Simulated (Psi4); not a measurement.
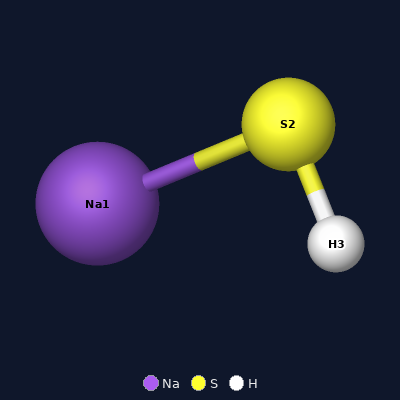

Geometry used (NaHS, SMILES [Na][SH], singlet).

Unscaled harmonic wavenumbers and double-harmonic intensities, SVWN-RPA/6-31G(d), Psi4 1.11, at a geometry relaxed at this level, isolated molecule. Lorentzian lines of 12 cm⁻¹ full width. Close modes add up in the curve.

Question: Predict the infrared spectrum.

Answer: The most intense lines lie at 2593.1 cm⁻¹ (32.9 km/mol), 352.8 cm⁻¹ (23.6 km/mol) and 387.1 cm⁻¹ (9.5 km/mol). It has no imaginary mode, so it is a minimum.

```tsv
cm⁻¹	km/mol
352.8	23.6
387.1	9.5
2593.1	32.9
```

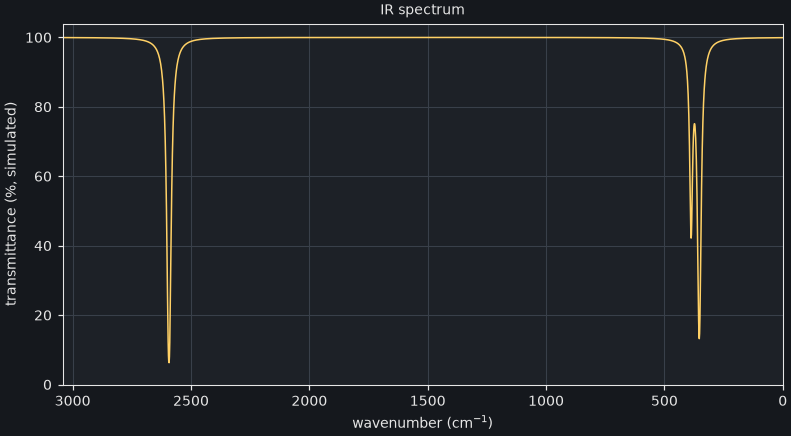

Known limits of this run: double-zeta basis.

Timing: the Psi4 run behind this (3 atoms in its input) took 5.7 s (wall time) on one thread of Intel Xeon 6975P-C (Granite Rapids). The command was `psi4 -i calc.inp -o calc.out -n 1`. The host was shared with other jobs.
